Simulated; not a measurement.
**λ, α²F and ρ(T) of YZnB in the AlB2 type**

Wanted: the electron–phonon coupling λ, α²F(ω) and the phonon-limited resistivity of YZnB in the AlB2 type, on meshes from cheap to dear.

Method: DFT LDA, scalar-relativistic, plane waves, PAW; PAW set soft_1.

The structure was built from a prototype and need not be the compound's stable phase.

### 1. Set-up

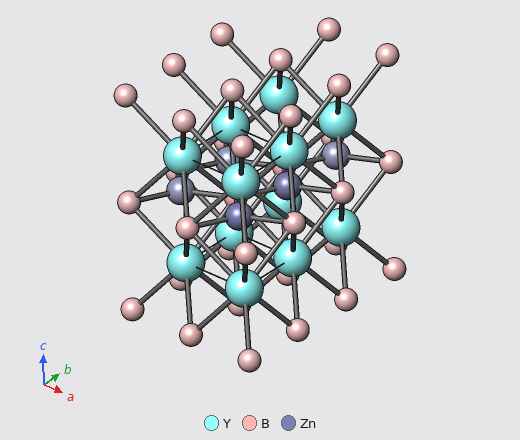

The cell as given, slightly off an axis (yttrium teal, boron pink, zinc blue). 1×2×1 cells are drawn. Some periodic images of atoms are drawn too.

### 2. Rough relaxation

The start is far from rest, so a relaxation with loose thresholds does the first part.

input.yaml reads:

```yaml
crystal:
  lattice:
    - [3.93025, 0.0, 0.0]
    - [-1.96512, 3.4037, 0.0]
    - [0.0, 0.0, 4.12676]
  atoms:
    - { symbol: "Y", position: [0.0, 0.0, 0.0] }
    - { symbol: B, position: [0.33333333, 0.66666667, 0.5] }
    - { symbol: Zn, position: [0.66666667, 0.33333333, 0.5] }
kpoints:
  mp_grid: { grid: [6, 6, 6] }
hamiltonian:
  xc: lda
  pseudopotentials: { kind: paw, paw: { folder: soft_1 }, xc_functional: pbe }
scf:
  occupations: { method: gaussian, width: 0.1 }
output:
  forces: true
  stress: true
  eigenvalues: true
relax:
  adjacent_minimum: "off"
  f_tol: 0.05
  max_steps: 80
  cell: { stress_tol: 0.5 }
```

The run is started by

```
$ dft run input.yaml --threads 4 --pin off --max-ram 12288MiB --backend cpu --events-out ev --progress --plain --runs-dir out
```

Numbers of over 12 decimals in the logs are rounded to 6 here.

The log of the run:

```text
The last accepted step is kept in <dir> (removed where the run ends without a failure and the disk answers)
Engine: dft, x86_64-unknown-linux-gnu
Pseudopotentials: kind: paw
Pseudopotential: Y, paw, valence charge 11, recommended cutoff 420 eV (normal), soft_1/Y.paw
Pseudopotential: B, paw, valence charge 3, recommended cutoff 420 eV (normal), soft_1/B.paw
Pseudopotential: Zn, paw, valence charge 12, recommended cutoff 420 eV (normal), soft_1/Zn.paw
Functional definition: SPW92
  exchange = slater_x
  correlation = pw_c
Crystal: 3 atoms, lattice volume = 55.205 Å³
Basis set: ecut = 420 eV, 1105 PW (Γ)
Bands: 17, of which v1, the nominal top of the filled ones, is band 13 counted from 1 (12 counted from 0)
Symmetry: 12 space group operations
Space group: P-6m2 (ITA 187), of the structure as read, at distance tolerance 3.8e-5 Å
k-points: 28 of 216 (time reversal used)
Non-local potential: Y, projectors of the file, l = 0: 3, l = 1: 2, l = 2: 2, l = 3: 1
Non-local potential: B, projectors of the file, l = 0: 2, l = 1: 2, l = 2: 1
Non-local potential: Zn, projectors of the file, l = 0: 2, l = 1: 2, l = 2: 3, l = 3: 1
PAW form: soft (Blöchl's): semilocal exchange-correlation on the pseudo side does not see the compensation charge
PAW frozen core: Y, regenerated for the run's functional, and the local potential with it (the file was generated under x = pbe(κ = 0.804, μ = 0.219515), c = pbe(β = 0.066725))
PAW frozen core: B, regenerated for the run's functional, and the local potential with it (the file was generated under x = pbe(κ = 0.804, μ = 0.219515), c = pbe(β = 0.066725))
PAW frozen core: Zn, regenerated for the run's functional, and the local potential with it (the file was generated under x = pbe(κ = 0.804, μ = 0.219515), c = pbe(β = 0.066725))
PAW one-centre angular grid: Y, 590 points (default); XC on 64 Gauss nodes
PAW one-centre angular grid: B, 110 points (default); XC on 64 Gauss nodes
PAW one-centre angular grid: Zn, 590 points (default); XC on 64 Gauss nodes
Initial density: superposition of atomic densities (chi_scale 0.1, normalization cell, long waves kept (reshape's long-wave potential 0.00 eV rms))
Initial wavefunctions: pseudopotential atomic-orbital guess
Functional: x = slater, c = lda
SCF iter   1: F=—  HF=-7142.922049 eV  |F-HF|=—  |Δ(HF+E_count)|=         —  Δρ=1.06e-1  dr2=5.24e0  ethr=3.10e-3  ⟨swp⟩=5.0  Hψ=2464  notcnv=0
preconditioner: auto → Kerker (q_TF=auto, 2.407 Å⁻¹)  [metal: Δε(μ)=0.047 eV  Ē_g=11.237 eV  σ=0.100 eV  W_gap=0.25  n_scr=20 (ndim 8)  ℏωp=24.5 eV  f_vac=0.000  D(μ)=3.12/eV (n_scr^D=28)]
SCF iter   2: F=—  HF=-7142.097194 eV  |F-HF|=—  |Δ(HF+E_count)|=   8.25e-1  Δρ=4.60e-2  dr2=4.68e-1  ethr=3.10e-3  ⟨swp⟩=3.2  Hψ=1192  notcnv=0  defer=3
SCF iter   3: F=—  HF=-7141.806421 eV  |F-HF|=—  |Δ(HF+E_count)|=   2.91e-1  Δρ=1.38e-2  dr2=1.40e-1  ethr=1.80e-3  ⟨swp⟩=2.0  Hψ=1055  notcnv=0  defer=3
SCF iter   4: F=—  HF=-7141.782561 eV  |F-HF|=—  |Δ(HF+E_count)|=   2.39e-2  Δρ=6.95e-3  dr2=1.61e-2  ethr=5.39e-4  ⟨swp⟩=2.4  Hψ=953  notcnv=0  defer=3
SCF iter   5: F=—  HF=-7141.790647 eV  |F-HF|=—  |Δ(HF+E_count)|=   8.09e-3  Δρ=4.21e-3  dr2=6.10e-3  ethr=6.20e-5  ⟨swp⟩=2.0  Hψ=741  notcnv=0  defer=3
SCF iter   6: F=—  HF=-7141.789030 eV  |F-HF|=—  |Δ(HF+E_count)|=   1.62e-3  Δρ=3.67e-4  dr2=5.88e-5  ethr=2.35e-5  ⟨swp⟩=2.0  Hψ=835  notcnv=0  defer=3
SCF iter   7: F=—  HF=-7141.789038 eV  |F-HF|=—  |Δ(HF+E_count)|=   7.88e-6  Δρ=7.49e-5  dr2=4.65e-6  ethr=2.26e-7  ⟨swp⟩=2.0  Hψ=576  notcnv=0  defer=3
SCF iter   8: F=—  HF=-7141.789037 eV  |F-HF|=—  |Δ(HF+E_count)|=   1.35e-6  Δρ=1.93e-5  dr2=4.15e-7  ethr=1.79e-8  ⟨swp⟩=2.6  Hψ=773  notcnv=0  defer=3
SCF iter   9: F=-7141.789036 eV  HF=-7141.789036 eV  |F-HF|=6.60e-9  |Δ(HF+E_count)|=   1.05e-7  Δρ=3.94e-6  dr2=1.30e-8  ethr=3.85e-10  ⟨swp⟩=5.3  Hψ=2165  notcnv=0
SCF 1 converged in 9 iterations: F = -7141.789036 eV  dr2 = 1.30e-8
  greatest PAW one-centre occupation: 0.992 electrons in one spin orbital (limit 2), on the Y atom at site 0 (counted from 0), in its partial waves of l = 0
relax step   1: F+E_penalty+E_count = -7141.78903649 eV  Δ(F+E_penalty+E_count) = +0.000e0 eV  max|allowed force component| = 2.220e-16 eV/Å  Δτ_max = 0.0000 Å  P = -15.424 GPa  Ω = 55.205 Å³  (9 SCF iters, dr2 threshold 1.00e-7 eV, accepted)
Crystal: 3 atoms, lattice volume = 47.659 Å³
Basis set: ecut = 420 eV, 925 PW (Γ)
Initial density: handed on by an earlier stage of this run
Initial wavefunctions: those handed on with the density
iter 1 solved again at ethr=1.03e-3 eV; its pass at ethr=3.10e-3 eV (dr2=2.67e-1 eV) is discarded
SCF iter   1: F=—  HF=-7142.360946 eV  |F-HF|=—  |Δ(HF+E_count)|=         —  Δρ=2.44e-2  dr2=2.68e-1  ethr=1.03e-3  ⟨swp⟩=1.0  Hψ=3350  notcnv=0
preconditioner: auto → none  [metal: Δε(μ)=0.081 eV  Ē_g=12.548 eV  σ=0.100 eV  W_gap=0.43  n_scr=8 (ndim 8)  ℏωp=26.4 eV  f_vac=0.000  D(μ)=2.24/eV (n_scr^D=20)]
SCF iter   2: F=—  HF=-7142.295019 eV  |F-HF|=—  |Δ(HF+E_count)|=   6.59e-2  Δρ=6.30e-3  dr2=6.86e-3  ethr=1.03e-3  ⟨swp⟩=2.0  Hψ=838  notcnv=0
SCF iter   3: F=—  HF=-7142.290528 eV  |F-HF|=—  |Δ(HF+E_count)|=   4.49e-3  Δρ=1.35e-3  dr2=7.81e-4  ethr=2.64e-5  ⟨swp⟩=2.0  Hψ=987  notcnv=0
SCF iter   4: F=—  HF=-7142.290492 eV  |F-HF|=—  |Δ(HF+E_count)|=   3.56e-5  Δρ=6.34e-4  dr2=6.74e-5  ethr=3.00e-6  ⟨swp⟩=2.0  Hψ=671  notcnv=0
SCF iter   5: F=—  HF=-7142.290598 eV  |F-HF|=—  |Δ(HF+E_count)|=   1.06e-4  Δρ=2.92e-4  dr2=2.14e-5  ethr=2.59e-7  ⟨swp⟩=2.0  Hψ=717  notcnv=0
SCF iter   6: F=—  HF=-7142.290609 eV  |F-HF|=—  |Δ(HF+E_count)|=   1.08e-5  Δρ=7.38e-5  dr2=3.23e-6  ethr=8.23e-8  ⟨swp⟩=2.0  Hψ=719  notcnv=0
SCF iter   7: F=-7142.290608 eV  HF=-7142.290608 eV  |F-HF|=8.75e-9  |Δ(HF+E_count)|=   7.30e-7  Δρ=5.61e-6  dr2=9.33e-9  ethr=1.15e-9  ⟨swp⟩=3.6  Hψ=1970  notcnv=0
SCF 2 converged in 7 iterations: F = -7142.290608 eV  dr2 = 9.33e-9
relax step   2: F+E_penalty+E_count = -7142.29060837 eV  Δ(F+E_penalty+E_count) = -5.016e-1 eV  max|allowed force component| = 7.401e-17 eV/Å  Δτ_max = 0.0000 Å  P = -4.227 GPa  Ω = 47.659 Å³  energy of the carried Pulay correction = +1.830e-3 eV  (7 SCF iters, dr2 threshold 3.00e-7 eV, accepted)
Crystal: 3 atoms, lattice volume = 45.452 Å³
Basis set: ecut = 420 eV, 877 PW (Γ)
iter 1 solved again at ethr=1.72e-4 eV; its pass at ethr=3.10e-3 eV (dr2=4.47e-2 eV) is discarded
SCF iter   1: F=—  HF=-7142.331099 eV  |F-HF|=—  |Δ(HF+E_count)|=         —  Δρ=1.04e-2  dr2=4.50e-2  ethr=1.72e-4  ⟨swp⟩=1.0  Hψ=3142  notcnv=0
preconditioner: auto → none  [metal: Δε(μ)=0.037 eV  Ē_g=12.882 eV  σ=0.100 eV  W_gap=0.21  n_scr=8 (ndim 8)  ℏωp=27.0 eV  f_vac=0.000  D(μ)=1.64/eV (n_scr^D=20)]
SCF iter   2: F=—  HF=-7142.320027 eV  |F-HF|=—  |Δ(HF+E_count)|=   1.11e-2  Δρ=3.05e-3  dr2=1.90e-3  ethr=1.72e-4  ⟨swp⟩=2.0  Hψ=826  notcnv=0
SCF iter   3: F=—  HF=-7142.319049 eV  |F-HF|=—  |Δ(HF+E_count)|=   9.79e-4  Δρ=8.25e-4  dr2=2.75e-4  ethr=7.29e-6  ⟨swp⟩=2.0  Hψ=867  notcnv=0
SCF iter   4: F=—  HF=-7142.319008 eV  |F-HF|=—  |Δ(HF+E_count)|=   4.12e-5  Δρ=3.11e-4  dr2=2.23e-5  ethr=1.06e-6  ⟨swp⟩=2.0  Hψ=681  notcnv=0
SCF iter   5: F=—  HF=-7142.319024 eV  |F-HF|=—  |Δ(HF+E_count)|=   1.66e-5  Δρ=1.20e-4  dr2=3.20e-6  ethr=8.59e-8  ⟨swp⟩=2.0  Hψ=717  notcnv=0
SCF iter   6: F=—  HF=-7142.319026 eV  |F-HF|=—  |Δ(HF+E_count)|=   1.69e-6  Δρ=2.52e-5  dr2=4.28e-7  ethr=1.23e-8  ⟨swp⟩=2.0  Hψ=719  notcnv=0
SCF iter   7: F=-7142.319026 eV  HF=-7142.319026 eV  |F-HF|=7.22e-10  |Δ(HF+E_count)|=   8.42e-8  Δρ=1.68e-6  dr2=9.15e-10  ethr=1.15e-9  ⟨swp⟩=4.9  Hψ=1869  notcnv=0
SCF 3 converged in 7 iterations: F = -7142.319026 eV  dr2 = 9.15e-10
relax step   3: F+E_penalty+E_count = -7142.31902591 eV  Δ(F+E_penalty+E_count) = -2.842e-2 eV  max|allowed force component| = 1.295e-16 eV/Å  Δτ_max = 0.0000 Å  P = +1.804 GPa  Ω = 45.452 Å³  energy of the carried Pulay correction = +2.425e-3 eV  (7 SCF iters, dr2 threshold 3.00e-7 eV, accepted)
[...]
relax step   4: F+E_penalty+E_count = -7142.32549043 eV  Δ(F+E_penalty+E_count) = -6.465e-3 eV  max|allowed force component| = 6.476e-17 eV/Å  Δτ_max = 0.0000 Å  P = -0.071 GPa  Ω = 46.063 Å³  energy of the carried Pulay correction = +2.257e-3 eV  (6 SCF iters, dr2 threshold 3.00e-7 eV, accepted)
Initial wavefunctions: pseudopotential atomic-orbital guess (no wavefunctions were taken with the density)
iter 1 solved again at ethr=9.04e-8 eV; its pass at ethr=3.10e-3 eV (dr2=2.35e-5 eV) is discarded
SCF iter   1: F=—  HF=-7142.323832 eV  |F-HF|=—  |Δ(HF+E_count)|=         —  Δρ=1.78e-4  dr2=3.02e-6  ethr=9.04e-8  ⟨swp⟩=3.1  Hψ=3823  notcnv=0
preconditioner: auto → none  [metal: Δε(μ)=0.047 eV  Ē_g=12.944 eV  σ=0.100 eV  W_gap=0.26  n_scr=8 (ndim 8)  ℏωp=26.8 eV  f_vac=0.000  D(μ)=1.53/eV (n_scr^D=8)]
SCF iter   2: F=—  HF=-7142.323833 eV  |F-HF|=—  |Δ(HF+E_count)|=   1.24e-6  Δρ=1.33e-4  dr2=2.76e-6  ethr=1.16e-8  ⟨swp⟩=2.0  Hψ=648  notcnv=0
SCF iter   3: F=—  HF=-7142.323834 eV  |F-HF|=—  |Δ(HF+E_count)|=   9.96e-7  Δρ=8.94e-5  dr2=1.97e-6  ethr=1.06e-8  ⟨swp⟩=2.0  Hψ=683  notcnv=0
iter 4 did not close the SCF: its close was put off for the readings that it lacked (scf_convergence_deferred on its scf_iter line)
SCF iter   4: F=-7142.323834 eV  HF=-7142.323834 eV  |F-HF|=9.46e-11  |Δ(HF+E_count)|=   8.45e-7  Δρ=3.62e-6  dr2=2.08e-9  ethr=7.59e-9  ⟨swp⟩=2.0  Hψ=644  notcnv=0
iter 5 did not close the SCF: its close was put off for the readings that it lacked (scf_convergence_deferred on its scf_iter line)
SCF iter   5: F=-7142.323834 eV  HF=-7142.323834 eV  |F-HF|=8.55e-11  |Δ(HF+E_count)|=   1.03e-9  Δρ=9.37e-7  dr2=2.54e-10  ethr=8.01e-12  ⟨swp⟩=2.0  Hψ=729  notcnv=0
SCF iter   6: F=-7142.323834 eV  HF=-7142.323834 eV  |F-HF|=2.73e-12  |Δ(HF+E_count)|=  2.73e-12  Δρ=2.42e-7  dr2=9.73e-12  ethr=1.00e-12  ⟨swp⟩=2.0  Hψ=1435  notcnv=0
SCF 5 converged in 6 iterations: F = -7142.323834 eV  dr2 = 9.73e-12
relax step   5: F+E_penalty+E_count = -7142.32383356 eV  Δ(F+E_penalty+E_count) = +1.657e-3 eV  max|allowed force component| = 1.172e-16 eV/Å  Δτ_max = 0.0000 Å  P = -0.091 GPa  Ω = 46.063 Å³  stress off target by 1.97e-1 GPa  SCF on the basis re-selected at this cell (its energy is not comparable with the rows above)  (6 SCF iters)
basis re-selected at this cell: Δ(F+E_penalty+E_count) = +1.657e-3 eV, ΔP = -0.020 GPa vs the last step (what re-selecting the basis moved, of the pressure what is left beyond the Pulay correction that the steps carried, after the strain that the cell walked since its last selection, with what the two solves' SCF thresholds leave and, on support functions, any second-order correction that the steps lacked; it is no measure of the basis error at this ecutwfc). The dense FFT grid was sized anew with the basis: this SCF ran on 25×25×27 points, the steps before it on 27×27×30, so part of this shift can come from that change (see relax.cell in the input reference). [rest of the remark cut]
SCF converged after 6 iterations
Free energy (F): -7142.323834 eV
Harris-Foulkes:  -7142.323834 eV  (|F-HF|=2.73e-12)
Internal energy: -7142.316199 eV  (E = F + TS)
E sigma→0 (E₀):  -7142.320016 eV
Entropy (-TS):   -0.007635 eV (-2.545 meV/atom)
Fermi energy:    11.254083 eV
--- Per-component energies (eV) ---
  E_band       = -19.587802
  E_kinetic    = 516.240928
  E_local      = -2416.590249  (includes V_loc(G=0)·N_el)
  E_nonlocal   = 853.093859
  E_hartree    = 893.067702
  E_xc         = -290.249397
  E_vxc        = -298.787875  (∫ρ·V_xc dr)
  E_paw        = -4607.322303  (= ΣΔE_a)
  E_vpaw       = -459.679658  (= ΣTr[D̂ρ^β])
  E_aug_tail   = -0.000248  (compensation charges beyond the density's cutoff)
  E_ewald      = -2092.489053
  E_core_change = 1.932563  (= ΣΔE_core)
  E_smearing   = -0.007635  (= −TS)
  E_closure    = -0.000000  (closes the sum)
  Σ components = -7142.323834   (vs F -7142.323834, Δ=0.00e0)
--- Forces (eV/Å), atoms counted from 1 ---
  atom   1  Y     -0.00000000    -0.00000000     0.00000000
  atom   2  B     -0.00000000     0.00000000     0.00000000
  atom   3  Zn     0.00000000     0.00000000     0.00000000
  max |Σ_I F_I| component: 1.85e-17 eV/Å
--- Stress (GPa, compression-positive) ---
       -0.196786      -0.000000       0.000000
       -0.000000      -0.196786       0.000000
        0.000000       0.000000       0.120869
  P = ⅓ Tr σ = -0.0909 GPa (-0.909 kbar)
--- Band table (eV; the first three rows and the last of 28) ---
  k-point 0: bands = [... 9 lower, 4.0998, 11.2329, 11.2803, 11.4479, 11.4479, 15.5420, 15.6674, 15.6674]
  k-point 1: bands = [... 9 lower, 4.0969, 9.5310, 11.6865, 11.6865, 12.7173, 14.7421, 14.7421, 15.7869]
  k-point 2: bands = [... 9 lower, 4.3481, 7.8207, 12.3510, 12.3510, 13.9136, 13.9136, 14.0293, 15.1437]
  k-point 27: bands = [... 9 lower, 6.0046, 6.2258, 9.2763, 10.3432, 10.9697, 16.3744, 16.9264, 17.0373]
--- Relaxed structure (4 steps of the walk, 4 accepted, 1 SCFs on fresh bases) ---
  F+E_penalty+E_count = -7142.32383356 eV   max|allowed force component| = 1.172e-16 eV/Å   (the final SCF, on the basis selected at the relaxed cell)
  cell:  # Å, volume = 46.0627 Å³
    - [3.671314, -2.696562814154223e-6, 0.0]
    - [-1.835655, 3.179453, 0.0]
    - [0.0, 0.0, 3.946165]
  atoms:
    - { symbol: Y, position: [0, 0, 0.0] }
    - { symbol: B, position: [0.333333, 0.666667, 0.5] }
    - { symbol: Zn, position: [0.666667, 0.333333, 0.5] }
```

Elapsed: 2.7 s, on 4 threads of AMD EPYC 9R14 (Zen 4), shared host; peak memory 0.52 GiB.

Relaxation path:

```
step  energy less that of the first step (eV)  largest force component (eV/Å)  pressure (GPa)  volume (Å³)
   1                                   0.0000                          0.0000          -15.42        55.21
   2                                  -0.5016                          0.0000           -4.23        47.66
   3                                  -0.5300                          0.0000            1.80        45.45
   4                                  -0.5365                          0.0000           -0.07        46.06
  5*                                  -0.5348                          0.0000           -0.09        46.06
```

Relaxation steps marked * repeat the geometry before them on a plane-wave basis chosen anew for their cell, so energy and pressure can jump there.

The run keeps the 12 symmetry operations that it works with, so distortions that break them were not tested.

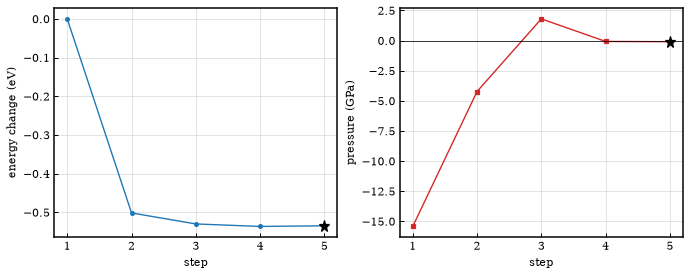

Energy and pressure along the relaxation. Stars mark steps on a basis chosen anew.

```
conventional cell, symmetrised  before  after   change
                         a (Å)   3.930  3.671   -6.6 %
                         b (Å)   3.930  3.671   -6.6 %
                         c (Å)   4.127  3.946   -4.4 %
              volume (Å³/atom)   18.40  15.35  -16.6 %
```

The relaxed structure:

```cif
data_structure
_symmetry_space_group_name_H-M 'P 1'
_symmetry_Int_Tables_number 1
_cell_length_a 3.6713
_cell_length_b 3.6713
_cell_length_c 3.9462
_cell_angle_alpha 90.000
_cell_angle_beta 90.000
_cell_angle_gamma 120.000
_cell_volume 46.06
loop_
_atom_site_label
_atom_site_type_symbol
_atom_site_fract_x
_atom_site_fract_y
_atom_site_fract_z
_atom_site_occupancy
Y1 Y 0.00000 0.00000 0.00000 1
B2 B 0.33333 0.66667 0.50000 1
Zn3 Zn 0.66667 0.33333 0.50000 1
```

This step gave:

* pressure: -0.09090 GPa
* volume per atom: 15.35 Å³/atom
* metallic on mesh: yes
* gap on the k-mesh: 0 eV

The largest force is now zero by symmetry and the largest stress component 0.20 GPa.

### 3. Relaxation

The structure is brought to rest under this functional.

input.yaml, the sections that differ from step 2:

```yaml
crystal:
  lattice:
    - [3.6713143679, -2.6966e-06, 0.0]
    - [-1.8356548487, 3.1794528562, 0.0]
    - [0.0, 0.0, 3.9461653375]
  atoms:
    - { symbol: "Y", position: [0.0, 0.0, 0.0] }
    - { symbol: B, position: [0.3333333333, 0.6666666667, 0.5] }
    - { symbol: Zn, position: [0.6666666667, 0.3333333333, 0.5] }
kpoints:
  mp_grid: { grid: [9, 9, 8] }
relax:
  adjacent_minimum: "off"
  f_tol: 0.005
  max_steps: 80
  cell: { stress_tol: 0.05 }
# hamiltonian, scf, output: as in step 2
```

The log of the run:

```text
[the first part of the log is left out]
  E_paw        = -4607.406615  (= ΣΔE_a)
  E_vpaw       = -459.808177  (= ΣTr[D̂ρ^β])
  E_aug_tail   = -0.000257  (compensation charges beyond the density's cutoff)
  E_ewald      = -2094.659433
  E_core_change = 1.932563  (= ΣΔE_core)
  E_smearing   = -0.011751  (= −TS)
  E_closure    = -0.000000  (closes the sum)
  Σ components = -7142.319247   (vs F -7142.319247, Δ=0.00e0)
[...]
--- Stress (GPa, compression-positive) ---
        0.041518       0.000000      -0.000000
        0.000000       0.041518       0.000000
       -0.000000       0.000000       0.020659
  P = ⅓ Tr σ = 0.0346 GPa (0.346 kbar)
--- Band table (eV; the first three rows and the last of 60) ---
[...]
--- Relaxed structure (3 steps of the walk, 3 accepted, 1 SCFs on fresh bases) ---
[...]
cell:  # Å, volume = 45.9317 Å³
    - [3.677116, -2.7008185377488185e-6, 2.993715201724695e-19]
    - [-1.838556, 3.184477, -1.4968556965894743e-19]
    - [3.2178380752813313e-19, 0, 3.922539]
  atoms:
    - { symbol: Y, position: [0, 0, 0] }
    - { symbol: B, position: [0.333333, 0.666667, 0.5] }
    - { symbol: Zn, position: [0.666667, 0.333333, 0.5] }
```

It took 3.6 s on 4 threads; peak memory 0.56 GiB; 13 s of CPU time.

Relaxation path:

```
step  energy less that of the first step (eV)  largest force component (eV/Å)  pressure (GPa)  volume (Å³)
   1                                   0.0000                          0.0000           -0.22        46.06
   2                                  -0.0002                          0.0000            0.70        45.67
   3                                  -0.0008                          0.0000            0.04        45.93
   4                                  -0.0007                          0.0000            0.03        45.93
```

The log counts 1 steps on a newly chosen plane-wave basis, not all of them marked here; energy and pressure can jump at such steps.

```
conventional cell, symmetrised  before  after  change
                         a (Å)   3.671  3.677  +0.2 %
                         b (Å)   3.671  3.677  +0.2 %
                         c (Å)   3.946  3.923  -0.6 %
              volume (Å³/atom)   15.35  15.31  -0.3 %
```

The relaxed structure:

```
Y B Zn
1.0
     3.67712    0.00000    0.00000
    -1.83856    3.18448    0.00000
     0.00000    0.00000    3.92254
Y B Zn
1 1 1
Cartesian
  0.0000 0.0000 0.0000
  0.0000 2.1230 1.9613
  1.8386 1.0615 1.9613
```

Numbers from this step:

* pressure: 0.03456 GPa
* volume per atom: 15.31 Å³/atom

The largest force is now zero by symmetry and the largest stress component 0.042 GPa.

(Part 1 of 4 ends here.)

[Logs are printed without paths, hosts, clocks, repeated set-up lines and the standing remarks that a program may print on its own settings, such as how far it seeks lower states.]

[Hosts, paths, dates, database ids (printed as entryN), source tags and the programs' standing remarks are cut or masked in the printed files.]
